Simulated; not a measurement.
# GaSiNH₈O: geometry relaxation (part 1 of 2)

GaSiNH₈O, computed with RKS PBE0-D4/def2-mTZVP.

The input holds or restrains some coordinates. It belongs to a series of runs on one base structure; here: pulled along the bonds that form and break, towards end A. Figures and captions count atoms from 1; the log counts them from 0 in places.

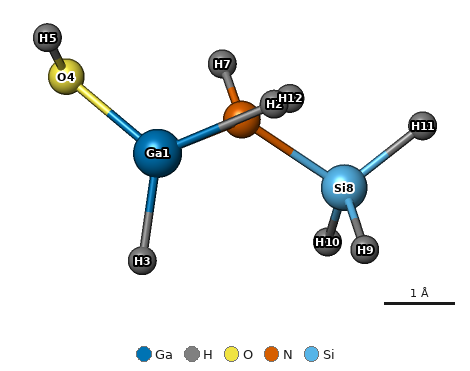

The input geometry (ball-and-stick view, seen at a tilt; atoms are numbered from 1 in the order of the input). Sticks mark near contacts.

Input:
```yaml
crystal:
  periodic: [false, false, false]
  atoms:
    - { symbol: Ga, position_ang: [0.0, 0.0, 0.0] }
    - { symbol: H, position_ang: [0.0, 0.0, 1.92] }
    - { symbol: H, position_ang: [1.3596, 0.0, -0.785] }
    - { symbol: O, position_ang: [-1.5501, 0.0, -0.895] }
    - { symbol: H, position_ang: [-2.0598, -0.8467, -0.6865] }
    - { symbol: "N", position_ang: [-0.2789, 2.0978, 0.7032] }
    - { symbol: H, position_ang: [-1.2096, 2.5849, 0.5615] }
    - { symbol: Si, position_ang: [1.0914, 2.9734, 1.5203] }
    - { symbol: H, position_ang: [2.1783, 2.0359, 1.7878] }
    - { symbol: H, position_ang: [1.5745, 4.0421, 0.6507] }
    - { symbol: H, position_ang: [0.6225, 3.5457, 2.779] }
    - { symbol: H, position_ang: [-0.136, 1.0226, 1.8459] }
basis:
  gaussian: { orbitals: def2-mTZVP }
hamiltonian:
  xc: pbe0
  dispersion: d4
relax:
  f_tol: 0.15
  max_steps: 25
  restrain:
    - { distance: [0, 5], at: 3.13, k: 30.0 }
    - { distance: [11, 1], at: 1.86, k: 30.0 }
    - { distance: [0, 1], at: 1.57, k: 30.0 }
    - { distance: [11, 5], at: 1.06, k: 30.0 }
output:
  orbitals: {}
```

Run as:
```bash
dft run input.yaml --threads 4 --pin off --max-ram 5120MiB --backend cpu --events-out ev --progress --plain --runs-dir out
```

The program's output:
```
The last accepted step is kept in [file] (removed where the run ends without a failure and the disk answers)
Engine: dft, aarch64-unknown-linux-gnu
Functional definition: PBE0
  parameter a = 0.25
  parameter kappa = 0.804
  parameter beta = 0.06672455060314922
  exchange = (1 - a)*pbe_x(kappa = kappa, mu = beta*pi^2/3) + a*exact_x
  correlation = pbe_c(beta = beta)
1258 factors; integrals over basis functions are off by at most 7.2e-4 eV
mean field evaluation 1: about -63895.2562 eV, gradient 8.5e1 eV
mean field evaluation 2: about -63827.9540 eV, gradient 1.8e2 eV
mean field evaluation 4: about -63908.0137 eV, gradient 9.4e0 eV
mean field evaluation 8: about -63908.2520 eV, gradient 3.6e-1 eV
mean field evaluation 16: about -63908.2523 eV, gradient 4.9e-5 eV
mean field -63908.25230163 eV, -2348.5849535155 hartree, gradient 4.9e-5 eV, S^2 0.000000; 0 other end points of the search recorded, 0 dependent functions left out
the calculation of the forces begins
reference -63908.25233769 eV, -2348.5849548409 hartree; 34, 34 occupied and 91, 91 virtual orbitals, 1258 factors
relax step   1: F+E_penalty+E_count = -63908.49186794 eV  Δ(F+E_penalty+E_count) = +0.000e0 eV  max|allowed force component| = 2.913e0 eV/Å  E_restraint = 28.20059583 eV  max|allowed force component, restraints' pulls added| = 3.515e1 eV/Å  Δτ_max = 0.0000 Å  (27 SCF iters, accepted)
  distance Ga 0 - N 5 = 2.2300 Å
  distance H 11 - H 1 = 1.0343 Å
  distance Ga 0 - H 1 = 1.9200 Å
  distance H 11 - N 5 = 1.5755 Å
these checks for a lower state are left out or cut short: starts, cluster_reference, orbital_swaps, neighbouring_geometries, increment
1258 factors; integrals over basis functions are off by at most 7.4e-4 eV
mean field -63908.56703868 eV, -2348.5965198888 hartree, gradient 1.0e-5 eV, S^2 0.000000; 0 other end points of the search recorded, 0 dependent functions left out
[... from here on the field's lines of each further geometry are left out, up to the last ...]
relax step   2: F+E_penalty+E_count = -63908.78882831 eV  Δ(F+E_penalty+E_count) = -2.970e-1 eV  max|allowed force component| = 3.076e0 eV/Å  E_restraint = 13.54824360 eV  max|allowed force component, restraints' pulls added| = 2.434e1 eV/Å  Δτ_max = 0.1919 Å  (36 SCF iters, accepted)
relax step   3: F+E_penalty+E_count = -63909.47174411 eV  Δ(F+E_penalty+E_count) = -6.829e-1 eV  max|allowed force component| = 3.934e0 eV/Å  E_restraint = 4.47329632 eV  max|allowed force component, restraints' pulls added| = 1.201e1 eV/Å  Δτ_max = 0.1949 Å  (29 SCF iters, accepted)
relax step   4: F+E_penalty+E_count = -63909.88934211 eV  Δ(F+E_penalty+E_count) = -4.176e-1 eV  max|allowed force component| = 2.296e0 eV/Å  E_restraint = 0.37839762 eV  max|allowed force component, restraints' pulls added| = 3.604e0 eV/Å  Δτ_max = 0.1943 Å  (30 SCF iters, accepted)
relax step   5: F+E_penalty+E_count = -63910.34183368 eV  Δ(F+E_penalty+E_count) = -4.525e-1 eV  max|allowed force component| = 1.390e0 eV/Å  E_restraint = 0.16401033 eV  max|allowed force component, restraints' pulls added| = 2.032e0 eV/Å  Δτ_max = 0.1999 Å  (29 SCF iters, accepted)
relax step   6: F+E_penalty+E_count = -63910.43597922 eV  Δ(F+E_penalty+E_count) = -9.415e-2 eV  max|allowed force component| = 1.944e0 eV/Å  E_restraint = 0.01949233 eV  max|allowed force component, restraints' pulls added| = 2.123e0 eV/Å  Δτ_max = 0.1932 Å  (30 SCF iters, accepted)
relax step   7: F+E_penalty+E_count = -63910.64134335 eV  Δ(F+E_penalty+E_count) = -2.054e-1 eV  max|allowed force component| = 1.249e0 eV/Å  E_restraint = 0.01396024 eV  max|allowed force component, restraints' pulls added| = 4.656e-1 eV/Å  Δτ_max = 0.1998 Å  (28 SCF iters, accepted)
relax step   8: F+E_penalty+E_count = -63910.66403291 eV  Δ(F+E_penalty+E_count) = -2.269e-2 eV  max|allowed force component| = 1.360e0 eV/Å  E_restraint = 0.01582948 eV  max|allowed force component, restraints' pulls added| = 3.651e-1 eV/Å  Δτ_max = 0.2000 Å  (31 SCF iters, accepted)
relax step   9: F+E_penalty+E_count = -63910.70697873 eV  Δ(F+E_penalty+E_count) = -4.295e-2 eV  max|allowed force component| = 1.160e0 eV/Å  E_restraint = 0.01759933 eV  max|allowed force component, restraints' pulls added| = 2.006e-1 eV/Å  Δτ_max = 0.2000 Å  (30 SCF iters, accepted)
relax step  10: F+E_penalty+E_count = -63910.71085699 eV  Δ(F+E_penalty+E_count) = -3.878e-3 eV  max|allowed force component| = 1.538e0 eV/Å  E_restraint = 0.01947845 eV  max|allowed force component, restraints' pulls added| = 1.398e0 eV/Å  Δτ_max = 0.1990 Å  (30 SCF iters, accepted)
relax step  11: F+E_penalty+E_count = -63910.75015209 eV  Δ(F+E_penalty+E_count) = -3.930e-2 eV  max|allowed force component| = 1.121e0 eV/Å  E_restraint = 0.01416446 eV  max|allowed force component, restraints' pulls added| = 3.195e-1 eV/Å  Δτ_max = 0.1151 Å  (31 SCF iters, accepted)
relax step  12: F+E_penalty+E_count = -63910.75694297 eV  Δ(F+E_penalty+E_count) = -6.791e-3 eV  max|allowed force component| = 9.523e-1 eV/Å  E_restraint = 0.01499008 eV  max|allowed force component, restraints' pulls added| = 1.943e-1 eV/Å  Δτ_max = 0.1170 Å  (30 SCF iters, accepted)
the calculation of the forces begins
reference -63910.57634547 eV, -2348.6703605515 hartree; 34, 34 occupied and 91, 91 virtual orbitals, 1258 factors
relax step  13: F+E_penalty+E_count = -63910.76144499 eV  Δ(F+E_penalty+E_count) = -4.502e-3 eV  max|allowed force component| = 9.905e-1 eV/Å  E_restraint = 0.01298493 eV  max|allowed force component, restraints' pulls added| = 7.467e-2 eV/Å  Δτ_max = 0.2000 Å  (30 SCF iters, accepted)
```

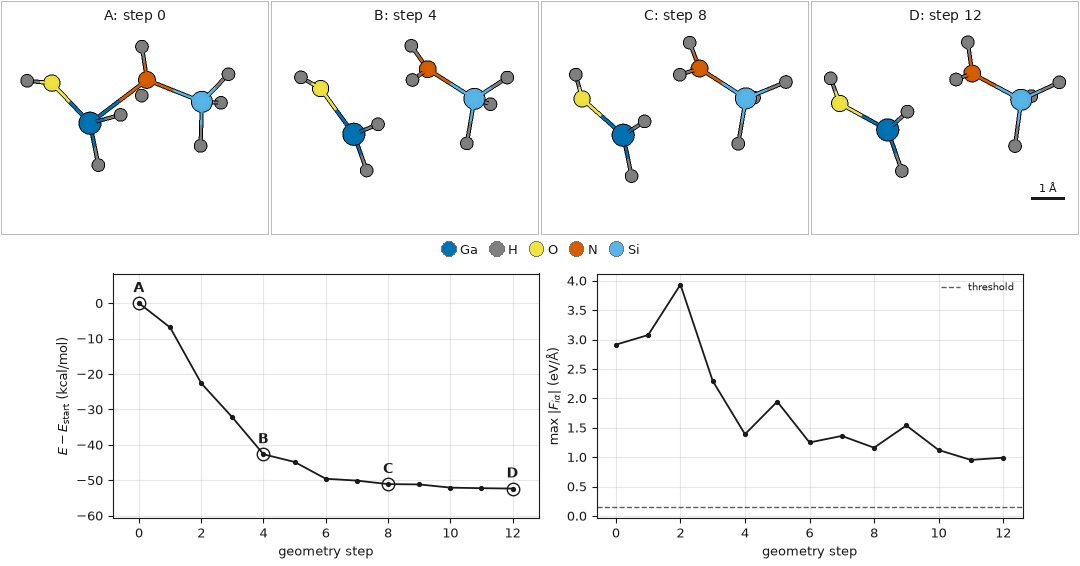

Frames of the restrained relaxation (ball-and-stick view, seen at a tilt) above the curves, on which the letters mark them (the first geometry is step 0 here and step 1 in the log).

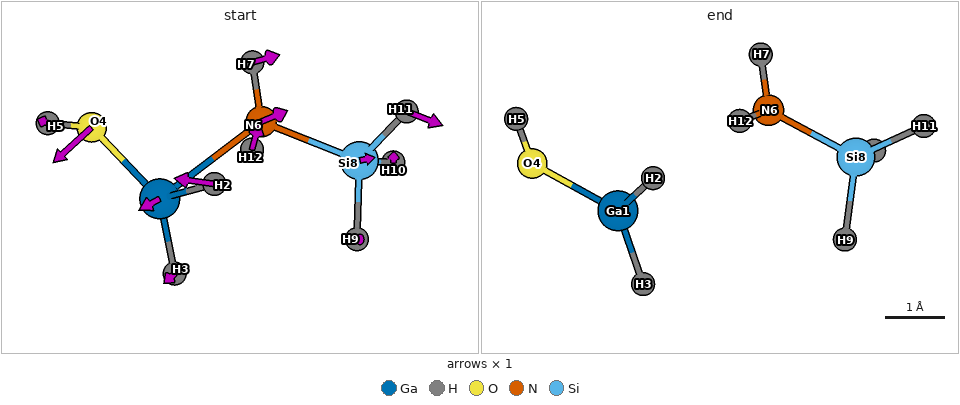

Before (left) and after (right) the restrained relaxation, at one scale (ball-and-stick view, seen at a tilt). The pink arrows give the displacements, at true length. O4 moves most after the best rigid fit: 0.92 Å. By element the largest moves are O 0.92 Å, H 0.75 Å, N 0.63 Å, Ga 0.44 Å, Si 0.29 Å. Distances before and after: Ga1–N6 2.230 → 3.121 Å, N6–H12 1.576 → 1.034 Å, Ga1–H2 1.920 → 1.573 Å, N6–Si8 1.820 → 1.733 Å. New bonds form: N6–H12 (1.58 → 1.03 Å). Bonds break: Ga1–N6 (2.23 → 3.12 Å). Among the angles that change: H2–Ga1–H3 120.0° → 128.4°, N6–Si8–H11 109.5° → 115.3°, H3–Ga1–O4 120.0° → 114.7°. Over 12 geometry steps the energy falls by 52.3 kcal/mol. The largest force component goes from 2.9 to 0.99 eV/Å. (Atoms are counted from 1 in the order of the input.)

```
  distance Ga 0 - N 5 = 3.1208 Å
  distance H 11 - H 1 = 1.8711 Å
  distance Ga 0 - H 1 = 1.5728 Å
  distance H 11 - N 5 = 1.0345 Å
1258 factors; integrals over basis functions are off by at most 8.1e-4 eV
mean field -63910.57630757 eV, -2348.6703591587 hartree, gradient 2.0e-5 eV, S^2 0.000000; 1 other end points of the search recorded, 0 dependent functions left out
the calculation of the forces begins
reference -63910.57634547 eV, -2348.6703605515 hartree; 34, 34 occupied and 91, 91 virtual orbitals, 1258 factors
Total energy: -63910.76148289 eV, -2348.6771642262 hartree
Atom 0 at     0.008118    -0.422921    -0.125530 Å, force    -0.056237     0.183102    -0.009908 eV/Å
Atom 1 at    -0.404038    -0.360733     1.391003 Å, force     0.004843    -0.303723     0.042292 eV/Å
Atom 2 at     1.432655    -0.311230    -0.746027 Å, force    -0.015397     0.009901     0.012270 eV/Å
Atom 3 at    -1.292518    -0.820144    -1.299526 Å, force     0.060189     0.066762     0.037297 eV/Å
Atom 4 at    -2.168386    -0.907135    -0.911038 Å, force     0.006909    -0.010065     0.006687 eV/Å
Atom 5 at    -0.289260     2.351801     1.271613 Å, force    -0.198577    -0.971672     0.192876 eV/Å
Atom 6 at    -1.147083     2.847148     1.067343 Å, force     0.043527    -0.002343     0.032450 eV/Å
Atom 7 at     1.156140     3.219736     1.672237 Å, force     0.018752     0.041721     0.015769 eV/Å
Atom 8 at     2.251437     2.219109     1.750921 Å, force     0.002005     0.005482    -0.001148 eV/Å
Atom 9 at     1.420997     4.205872     0.593178 Å, force     0.003840    -0.002572     0.002327 eV/Å
Atom 10 at     1.116032     3.965067     2.966238 Å, force     0.007544    -0.007120    -0.009384 eV/Å
Atom 11 at    -0.492195     1.469131     1.771487 Å, force     0.122604     0.990527    -0.321528 eV/Å
Dipole moment:    -0.249166     0.135474     0.420007 e Å
```

Trajectory as extended XYZ (Å, eV, eV/Å), 13 frames, from step=1 to step=13:
```
12
Properties=species:S:1:pos:R:3:forces:R:3 step=1 energy=-63908.49187
Ga    0.0000    0.0000    0.0000    0.1868   2.9126   0.3572
H     0.0000    0.0000    1.9200    0.0504  -0.0970  -0.3472
H     1.3596    0.0000   -0.7850    0.0619  -0.5284   0.3878
O    -1.5501    0.0000   -0.8950   -1.2736  -2.6251   0.9137
H    -2.0598   -0.8467   -0.6865    0.6920   1.7501  -0.7104
N    -0.2789    2.0978    0.7032    1.0301  -0.6343   1.7879
H    -1.2096    2.5849    0.5615    1.5420  -0.8773   0.4258
Si    1.0914    2.9734    1.5203   -2.0601  -0.2686  -1.5235
H     2.1783    2.0359    1.7878    0.2665  -0.4733   0.0455
H     1.5745    4.0421    0.6507    0.3677   0.4519  -0.1841
H     0.6225    3.5457    2.7790   -0.0189   0.2832   0.5422
H    -0.1360    1.0226    1.8459   -0.8449   0.1062  -1.6948
12
Properties=species:S:1:pos:R:3:forces:R:3 step=2 energy=-63908.78883
Ga    0.0163   -0.1281    0.0176    0.1130   2.1552   1.0513
H     0.0170   -0.1250    1.8556    0.0074  -0.4926  -1.2302
H     1.3610   -0.0060   -0.7817    0.0131  -0.3915   0.1854
O    -1.5489   -0.0159   -0.8841   -0.4335  -1.7904   0.7128
H    -2.0607   -0.8399   -0.6918    0.2019   1.0808  -0.4464
N    -0.2900    2.1740    0.8095    1.4566  -3.0764   1.9881
H    -1.2069    2.5882    0.5664    0.7384  -0.5461   0.7799
Si    1.0911    2.9843    1.5206   -1.0344   0.5580  -0.6146
H     2.1789    2.0329    1.7876    0.0599  -0.3896  -0.0322
H     1.5777    4.0466    0.6486    0.3220   0.4426  -0.2660
H     0.6231    3.5487    2.7838    0.1809   0.3727   0.6022
H    -0.1667    1.1960    1.7697   -1.6252   2.0771  -2.7304
12
Properties=species:S:1:pos:R:3:forces:R:3 step=3 energy=-63909.47174
Ga    0.0364   -0.2713    0.0384   -0.0799   2.0544   0.8229
H     0.0316   -0.2327    1.7738   -0.0407  -0.8098  -1.3101
H     1.3602   -0.0095   -0.7813   -0.0878  -0.4268   0.1150
O    -1.5428   -0.0310   -0.8752    0.4794  -1.2459   0.6908
H    -2.0632   -0.8323   -0.6949   -0.3036   0.4761  -0.2665
N    -0.2919    2.2400    0.9143    0.4254  -3.9336   1.3609
H    -1.2036    2.5839    0.5802    0.7414  -0.5530   0.7809
Si    1.0924    3.0004    1.5236    0.1675   1.2246   0.1091
H     2.1772    2.0294    1.7865   -0.0663  -0.2645  -0.0718
H     1.5812    4.0521    0.6442    0.2972   0.4597  -0.3164
H     0.6277    3.5547    2.7922    0.4000   0.4923   0.7140
H    -0.2134    1.3720    1.7001   -1.9325   2.5265  -2.6289
```

The PBE0-D4/def2-mTZVP relaxation behind this (12 atoms in its input) needed 30 s of wall time on 4 threads of Arm Neoverse V2, with a peak memory of 0.32 GiB. The host was shared, and the program was a development build.
